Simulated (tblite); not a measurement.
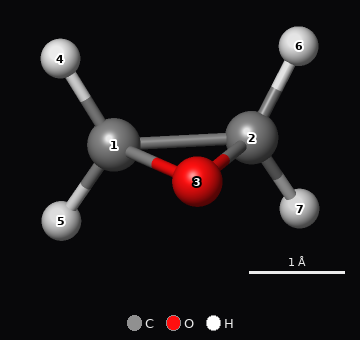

Figure 1. The starting structure (ball-and-stick view, seen at a tilt; atoms are numbered from 1 in the order of the input). Bond lengths as drawn: C–C 1.46 Å, C–H 1.08 Å and C–O 1.39 Å.

**C$_{2}$H$_{4}$O: molecular dynamics**

- system: C$_{2}$H$_{4}$O
- method: GFN2-xTB Langevin dynamics, gas phase (tblite 0.8.0)

Input
```
{"job": {"dt": 1.5, "steps": 8000, "equilibration": 400, "friction": 0.005, "h_mass": 4.0, "temperature": 300, "xc": "GFN2-xTB", "basis": "xTB", "kind": "md"}, "charge": 0, "multiplicity": 1}
C     -0.728833    -0.024802    -0.047738
C      0.731584     0.033683    -0.063683
O      0.016143    -0.044679     1.131144
H     -1.300223     0.878289    -0.230203
H     -1.228062    -0.951707    -0.306511
H      1.225113     0.979448    -0.257195
H      1.297610    -0.850616    -0.334124
```

The first line tells a small driver script what to run in tblite; the rest is the geometry in Å.

Command:
```bash
OMP_NUM_THREADS=1 python <driver script> task.json out
```

Log
```
t/fs     T/K   E - E0/eV
     0.0    297.4    -0.0000
   525.0    186.0     0.1887
  1050.0    240.9     0.1383
  1575.0    288.8     0.2508
  2100.0    336.5     0.2783
  2625.0    339.0     0.1491
  3150.0    173.7     0.0631
  3675.0    334.1     0.1777
  4200.0    290.3     0.1232
  4725.0    289.4     0.1036
  5250.0    363.8     0.1202
  5775.0    333.1     0.2284
  6300.0    290.6     0.1587
  6825.0    297.2     0.2097
  7350.0    336.1     0.2473
  7875.0    152.6     0.2111
  8400.0    415.9     0.2760
  8925.0    249.9     0.2213
  9450.0    252.8     0.3146
  9975.0    364.6     0.2320
 10500.0    405.6     0.1222
 11025.0    284.4     0.1737
 11550.0    380.9     0.1592
 12075.0    371.4     0.1587
 12600.0    295.2     0.2587
```

Trajectory as extended XYZ (Å, eV, eV/Å), 25 frames, from step=0 to step=8400
```
7
Properties=species:S:1:pos:R:3:forces:R:3 step=0 time_fs=0.0 energy=-281.54482 temperature=297.4
C    -0.7288   -0.0248   -0.0477    0.0000   0.0010  -0.0030
C     0.7316    0.0337   -0.0637    0.0010  -0.0010   0.0020
O     0.0161   -0.0447    1.1311    0.0030   0.0000  -0.0020
H    -1.3002    0.8783   -0.2302   -0.0020   0.0000   0.0010
H    -1.2281   -0.9517   -0.3065   -0.0010   0.0000   0.0000
H     1.2251    0.9794   -0.2572    0.0000  -0.0020   0.0000
H     1.2976   -0.8506   -0.3341   -0.0010   0.0020   0.0020
7
Properties=species:S:1:pos:R:3:forces:R:3 step=350 time_fs=525.0 energy=-281.35615 temperature=186.0
C     0.4390    0.3529    0.8958   -0.0880  -2.3710   0.4600
C     0.3660    0.2136   -0.5420    0.5900  -0.2650  -2.0420
O     1.2461    1.0870    0.0909    0.8990   0.7390  -0.1750
H    -0.3893    0.8031    1.3881   -0.2920   0.4500   0.5080
H     0.8891   -0.5524    1.3630   -0.1830   0.8710   0.2130
H    -0.3762    0.7448   -1.1218   -0.3470  -0.1260   0.0340
H     0.8607   -0.6098   -1.1397   -0.5790   0.7020   1.0020
7
Properties=species:S:1:pos:R:3:forces:R:3 step=700 time_fs=1050.0 energy=-281.40648 temperature=240.9
C     0.3767    0.6084    1.8453   -0.5990  -0.1890   0.3130
C    -0.0784    0.0240    0.5708    0.0100  -0.0740   1.2520
O     0.4134   -0.7721    1.6212   -0.6860   0.1260   0.0900
H     1.3492    1.0568    1.8925    0.3030   0.3380   0.0160
H    -0.3446    0.9654    2.6389    0.6420  -0.4190  -1.0950
H     0.5206   -0.0419   -0.2886    0.9920   0.4410  -0.9370
H    -1.1158    0.0000    0.3119   -0.6630  -0.2220   0.3620
7
Properties=species:S:1:pos:R:3:forces:R:3 step=1050 time_fs=1575.0 energy=-281.29397 temperature=288.8
C    -0.6022   -1.8109    1.7885   -1.4470   2.2990  -0.5060
C    -0.2867   -0.6531    0.9423    2.4040   1.5410   0.5040
O    -1.3909   -1.3527    0.6845   -1.1330  -1.2060   0.1330
H    -0.1092   -2.7082    1.7050    0.9460  -1.7640  -0.4750
H    -1.0972   -1.6399    2.7334    0.1030   0.1100   0.1850
H     0.5358   -0.6374    0.2242   -0.0110  -0.8050  -0.1680
H    -0.2849    0.3692    1.3380   -0.8620  -0.1740   0.3270
7
Properties=species:S:1:pos:R:3:forces:R:3 step=1400 time_fs=2100.0 energy=-281.26650 temperature=336.5
C    -1.6350   -3.5897    2.1855    1.5700   0.1690   1.3960
C    -2.1600   -2.2722    1.9809    0.4690   2.1240   0.8880
O    -1.2300   -2.7970    1.1237    0.4850  -1.0530  -0.9680
H    -0.9123   -3.9022    2.9645   -0.1390   0.8280  -0.4390
H    -2.3341   -4.3226    2.0613   -1.5160  -2.1890  -1.0380
H    -1.7108   -1.4603    2.5621   -0.6100   0.0520   0.0620
H    -3.1442   -2.1237    1.5705   -0.2590   0.0700   0.0980
7
Properties=species:S:1:pos:R:3:forces:R:3 step=1750 time_fs=2625.0 energy=-281.39567 temperature=339.0
C    -1.6377   -4.2545    2.4224   -0.0560   0.0230  -0.1890
C    -1.3458   -2.9872    3.0609    1.2690   0.7720   0.9540
O    -0.3598   -3.6484    2.2882   -1.3550  -0.3570   0.1910
H    -1.6431   -5.1833    3.0050   -0.0920   0.4050  -0.2660
H    -2.3641   -4.1773    1.5884    0.8110  -0.3930   0.2270
H    -1.1149   -2.8855    4.1647   -0.3150  -0.2430  -1.3010
H    -1.6487   -2.0610    2.5651   -0.2620  -0.2070   0.3840
7
Properties=species:S:1:pos:R:3:forces:R:3 step=2100 time_fs=3150.0 energy=-281.48173 temperature=173.7
C    -0.6476   -3.0135    3.2211    0.1030  -0.7840  -1.2300
C     0.1370   -1.8368    3.5349    0.7330   0.7540  -0.3400
O    -0.1283   -2.8174    4.4688    0.4110  -0.3670   1.1610
H    -1.7023   -2.8809    3.1173   -0.6520  -0.0850  -0.0360
H    -0.2262   -3.8336    2.6201   -0.0790   0.3580   0.2800
H    -0.4289   -0.9285    3.7102    0.2670   0.2490  -0.1370
H     1.1846   -1.7230    3.1839   -0.7840  -0.1250   0.3030
7
Properties=species:S:1:pos:R:3:forces:R:3 step=2450 time_fs=3675.0 energy=-281.36707 temperature=334.1
C    -0.6731   -2.9508    2.8796    0.5570   0.1380   0.3360
C     0.7246   -2.5685    3.0765    0.1620   0.0660  -1.7710
O    -0.2002   -2.3750    4.0456   -0.4000   0.5320   1.3130
H    -1.2497   -2.3047    2.3049   -1.1220   0.9470  -1.0270
H    -1.0079   -3.9510    2.9205   -0.1230  -0.9740   0.1530
H     1.0985   -1.7457    2.4525   -0.1020   0.0120   0.6070
H     1.3838   -3.3817    3.1825    1.0290  -0.7200   0.3880
7
Properties=species:S:1:pos:R:3:forces:R:3 step=2800 time_fs=4200.0 energy=-281.42161 temperature=290.3
C    -0.0015   -2.7127    4.2761    1.5750  -0.6680  -0.3940
C     0.1853   -3.0836    5.6885   -0.4650   0.2770  -0.0600
O     0.2384   -1.7570    5.2396    0.2230   0.3120   0.3190
H     0.8394   -2.9135    3.5381   -1.1510   0.3020   0.8350
H    -1.0076   -2.7306    3.9322   -0.4990  -0.0760  -0.6510
H     1.1454   -3.4777    6.0442   -0.6460  -0.0090  -0.0810
H    -0.7667   -3.3033    6.2154    0.9630  -0.1360   0.0320
7
Properties=species:S:1:pos:R:3:forces:R:3 step=3150 time_fs=4725.0 energy=-281.44121 temperature=289.4
C    -0.5748   -4.3972    4.0391   -0.0950  -0.9860  -0.0490
C    -1.1551   -4.1357    5.3674   -1.0670   1.4110  -0.5980
O     0.1957   -4.1812    5.1878    0.9480  -0.2280  -0.2860
H    -0.6559   -5.4554    3.6636    0.3440   1.0260   0.3770
H    -0.4651   -3.6515    3.2544   -0.2740  -0.0320   0.2910
H    -1.5798   -4.9676    5.8900   -0.3340  -0.2400   0.3110
H    -1.6187   -3.1299    5.5573    0.4780  -0.9520  -0.0460
7
Properties=species:S:1:pos:R:3:forces:R:3 step=3500 time_fs=5250.0 energy=-281.42461 temperature=363.8
C    -0.0066   -4.6774    3.5130    0.7780  -0.1080  -0.1690
C    -1.2306   -4.8876    4.2526   -0.1940   0.8190   0.9700
O     0.0168   -4.5931    4.9017   -1.1400  -0.2600  -0.2400
H     0.5736   -5.4612    3.0435   -0.1540  -0.4210   0.1720
H     0.1940   -3.7325    3.0526   -0.2540   0.5700  -0.4540
H    -1.6386   -5.8553    4.5215    0.2080  -0.0700  -0.3760
H    -2.0000   -4.0786    4.2607    0.7550  -0.5300   0.0970
7
Properties=species:S:1:pos:R:3:forces:R:3 step=3850 time_fs=5775.0 energy=-281.31639 temperature=333.1
C     0.1634   -4.5535    2.7566    1.1480   0.4250  -0.6270
C    -1.2158   -4.4877    2.2219    1.1860   0.3040  -0.8360
O    -0.4873   -3.3227    2.6286   -0.9290  -1.0320  -0.4350
H     0.3085   -4.8896    3.7779    0.0020  -0.0380   0.0130
H     1.1466   -4.6080    2.1294   -1.9760  -0.2870   0.7370
H    -2.0756   -4.7678    2.8215    0.2800   0.0710   0.1710
H    -1.3786   -4.6769    1.1279    0.2890   0.5570   0.9760
7
Properties=species:S:1:pos:R:3:forces:R:3 step=4200 time_fs=6300.0 energy=-281.38610 temperature=290.6
C    -0.0626   -4.2147    1.8896    2.5830   0.1820  -0.3240
C    -1.2462   -4.2423    1.0606   -1.1180  -1.4490  -0.3100
O    -0.9964   -3.2159    1.9475   -0.7720   0.8440   0.1150
H     0.0814   -4.8567    2.7487   -0.3150  -0.0570   0.0990
H     0.9465   -3.8646    1.4717   -1.3410  -0.6310   0.2570
H    -2.0831   -4.9373    1.3083    0.6170   0.4820   0.2180
H    -1.2224   -4.1226   -0.0132    0.3460   0.6290  -0.0560
7
Properties=species:S:1:pos:R:3:forces:R:3 step=4550 time_fs=6825.0 energy=-281.33514 temperature=297.2
C    -0.7230   -3.4052    1.7762   -0.9810   0.4770  -0.6590
C    -1.0844   -2.0410    2.2030   -0.5030  -1.5090  -0.7240
O    -1.8801   -3.1473    2.5352    0.6600  -0.2220   0.2170
H    -0.8543   -3.8186    0.7484    0.0670   0.5420   0.9660
H     0.0770   -3.7573    2.3777    0.6690  -0.8910   0.0870
H    -1.6087   -1.3888    1.5731   -0.2480   0.9870  -0.9250
H    -0.4468   -1.6374    2.9351    0.3360   0.6170   1.0380
7
Properties=species:S:1:pos:R:3:forces:R:3 step=4900 time_fs=7350.0 energy=-281.29747 temperature=336.1
C    -0.3874   -4.1088    1.7214   -0.5550  -1.2260   0.1230
C    -1.2456   -3.3428    2.6769    0.0400  -0.5290  -1.1380
O    -1.7756   -3.9657    1.5140    0.3950  -0.1970   0.7970
H     0.1627   -3.6498    0.9010    0.2360   0.2110   0.5660
H    -0.0176   -5.1962    1.9440   -0.7680   1.9630  -0.0860
H    -1.2948   -2.2396    2.5909    0.2590  -0.7630   0.4030
H    -1.5619   -3.8305    3.6232    0.3930   0.5410  -0.6650
7
Properties=species:S:1:pos:R:3:forces:R:3 step=5250 time_fs=7875.0 energy=-281.33367 temperature=152.6
C     0.5091   -4.5964    1.1977   -0.0280   0.9750   1.1330
C    -0.8865   -4.4310    1.6803   -0.2950   1.2630   0.0370
O    -0.4966   -5.5155    0.9406    0.7480  -1.2450   0.4110
H     0.9207   -4.0269    0.3663   -0.3260  -0.1190   0.0660
H     1.2349   -4.7155    2.0468   -0.5310  -0.6090  -0.9960
H    -1.5862   -3.7891    1.1272    0.3070   0.0400   0.4240
H    -1.0834   -4.5028    2.7811    0.1260  -0.3050  -1.0740
7
Properties=species:S:1:pos:R:3:forces:R:3 step=5600 time_fs=8400.0 energy=-281.26886 temperature=415.9
C    -0.6005   -5.0819    0.4911   -0.5320  -3.1360  -1.8780
C    -1.5123   -4.7545    1.5878    0.7400   0.1230  -0.2070
O    -0.1169   -4.5037    1.5968    0.1550   0.9200   1.0950
H    -0.2877   -6.1978    0.3496   -0.5480   1.7830   0.0880
H    -0.7741   -4.5540   -0.4699    0.6210  -0.0800   0.6930
H    -1.9150   -5.4724    2.2985    0.2260   0.1940  -0.2510
H    -2.0428   -3.8479    1.3682   -0.6620   0.1960   0.4600
7
Properties=species:S:1:pos:R:3:forces:R:3 step=5950 time_fs=8925.0 energy=-281.32353 temperature=249.9
C    -1.8973   -4.7183    0.7814    1.1080  -1.1510  -0.9170
C    -2.8020   -3.7493    0.2660   -3.1760   0.9640   0.5190
O    -1.4875   -3.4814    0.2338    1.5200  -0.4370  -0.3330
H    -1.7301   -4.7526    1.8246    0.0960  -0.4370   0.8450
H    -1.7434   -5.6453    0.1819    0.3060   0.8170   0.5320
H    -3.3616   -3.2137    1.0818    0.0490  -0.1330  -1.1710
H    -3.3123   -3.9625   -0.6885    0.0990   0.3770   0.5240
7
Properties=species:S:1:pos:R:3:forces:R:3 step=6300 time_fs=9450.0 energy=-281.23020 temperature=252.8
C    -1.7330   -5.0477    0.2769   -1.2080   0.7200   0.1950
C    -2.8226   -4.0460    0.0427    0.8130  -2.3130   1.3100
O    -2.0737   -4.0912    1.2266    1.0120   0.9930  -0.2610
H    -1.9629   -6.0301    0.6235   -0.1560  -0.6760  -0.2470
H    -0.8771   -4.9301   -0.3320    1.0660   0.1670  -0.0670
H    -3.7409   -4.5292    0.2871   -1.1970   0.5700  -0.7900
H    -2.6165   -3.2905   -0.6752   -0.3310   0.5390  -0.1390
7
Properties=species:S:1:pos:R:3:forces:R:3 step=6650 time_fs=9975.0 energy=-281.31286 temperature=364.6
C    -2.6387   -5.0144   -0.7503    0.5420   1.8550  -0.8080
C    -2.0676   -3.6990   -0.2308   -0.9890  -1.2130  -1.4890
O    -1.6812   -4.9313    0.2207    0.2290  -1.0840   1.5690
H    -3.6476   -5.2589   -0.5188   -0.5710  -0.1870   0.6500
H    -2.3796   -5.3443   -1.7445    0.4850  -0.1070  -0.0970
H    -2.7799   -3.0807    0.2844    0.2020   0.1010   0.6100
H    -1.2928   -3.2402   -0.8028    0.1020   0.6340  -0.4360
7
Properties=species:S:1:pos:R:3:forces:R:3 step=7000 time_fs=10500.0 energy=-281.42257 temperature=405.6
C    -2.8793   -6.5379    0.9540   -1.6800   0.0740   0.3190
C    -1.9925   -5.6750    1.7336    0.3110  -0.7290   0.6250
O    -1.5675   -6.4549    0.6364    1.2940   0.0160   0.3210
H    -3.2503   -7.4695    1.3707    0.2280  -0.1270   0.2310
H    -3.6204   -6.1188    0.2738    0.2430   0.2520  -0.1130
H    -1.6893   -5.9331    2.7851   -0.1320  -0.1870  -1.2370
H    -1.9267   -4.6303    1.5478   -0.2650   0.7030  -0.1470
7
Properties=species:S:1:pos:R:3:forces:R:3 step=7350 time_fs=11025.0 energy=-281.37112 temperature=284.4
C    -3.4983   -7.9169    0.1437   -0.3290  -0.3090  -1.3570
C    -3.0855   -6.5950   -0.2618    0.3660   2.2410  -0.2900
O    -3.8750   -7.3370   -1.1264   -0.1250  -0.4850   1.1220
H    -2.8594   -8.7831    0.0036    0.2630   0.2200   0.1800
H    -4.3014   -8.0940    0.8320   -0.3030   0.2440   0.2090
H    -2.0719   -6.4051   -0.6569   -0.3140  -0.2440   0.4170
H    -3.5444   -5.6134    0.1322    0.4430  -1.6660  -0.2800
7
Properties=species:S:1:pos:R:3:forces:R:3 step=7700 time_fs=11550.0 energy=-281.38558 temperature=380.9
C    -2.6552   -7.0245   -0.6723   -1.5140  -0.1940   1.2820
C    -3.8711   -6.2780   -0.2190    0.3540  -1.7850  -0.3740
O    -3.9067   -7.6964   -0.5040    0.7480   1.6730   0.1650
H    -2.3923   -7.0018   -1.7103    0.4850   0.2730  -0.1650
H    -1.8870   -7.2540    0.1055   -0.5880   0.1250  -0.8870
H    -4.4509   -5.6227   -0.8802    0.3700  -0.4240   0.1780
H    -3.9995   -6.1223    0.8496    0.1460   0.3320  -0.1980
7
Properties=species:S:1:pos:R:3:forces:R:3 step=8050 time_fs=12075.0 energy=-281.38609 temperature=371.4
C    -2.7050   -6.2452   -1.7470   -0.5820  -1.4130   1.3280
C    -3.8853   -6.3640   -0.8792   -0.7980   0.1090  -0.6420
O    -3.4753   -7.4626   -1.6756    0.6790   1.4760   1.0540
H    -2.7820   -5.8380   -2.7045   -0.0210   0.9400  -1.1200
H    -1.7192   -6.1992   -1.2616   -0.4150  -0.3970  -0.3130
H    -4.8675   -5.8865   -1.1467    1.0150  -0.5030   0.0190
H    -3.7549   -6.4341    0.2037    0.1220  -0.2120  -0.3250
7
Properties=species:S:1:pos:R:3:forces:R:3 step=8400 time_fs=12600.0 energy=-281.28612 temperature=295.2
C    -3.5653   -5.9885   -2.4750    2.7960   1.6910   1.3730
C    -4.4298   -7.1283   -2.4061   -1.0700   0.8870  -0.8300
O    -4.0455   -6.5252   -3.6358   -0.3470  -0.2910   0.1310
H    -3.7629   -4.9528   -2.1274   -0.7830  -0.6970  -0.5830
H    -2.4428   -6.1200   -2.2672   -1.3030  -0.3310  -0.4210
H    -5.4833   -7.0774   -2.1815   -0.1870   0.4230   0.1180
H    -4.0332   -8.0629   -2.2058    0.8940  -1.6830   0.2120
```

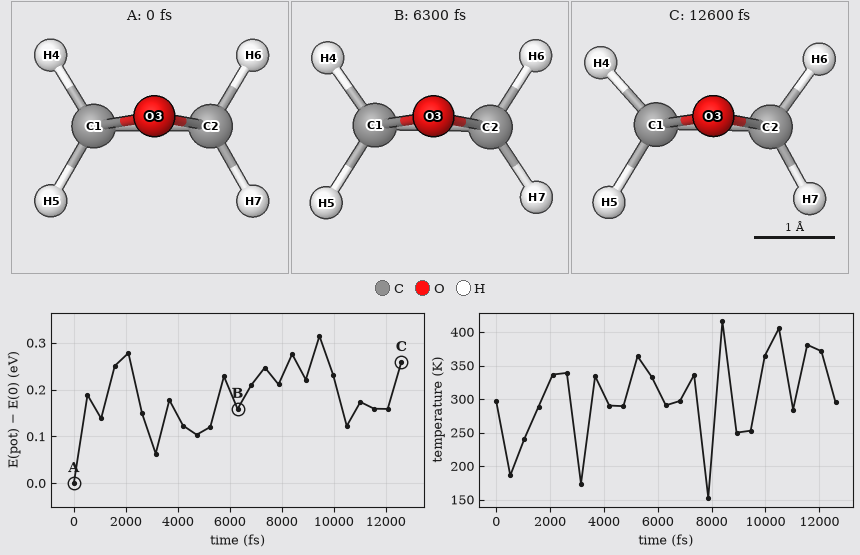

Figure 2. Frames of the molecular dynamics (ball-and-stick, seen at a tilt) above the curves, on which the letters mark them. The trajectory kept here has 25 frames over 12600 fs. The temperature starts at 297 K, ranges from 153 to 416 K and averages 315 K over the second half. The potential energy ends 0.259 eV above its first value. After an unweighted best fit of the last frame on the first, the root-mean-square displacement is 0.08 Å, and H4 has moved furthest (0.13 Å).

Summary

| quantity | value |
| --- | --- |
| outcome | finished |
| mean temperature over the second half | 315 K |
| trajectory | 25 frames kept, 12600 fs |
| hardware | 1 CPU thread, shared host |
| wall time | 19 s |
| peak memory | 0.33 GiB |

Hardware: one thread of AMD EPYC 7B13. The machine was shared with other jobs.
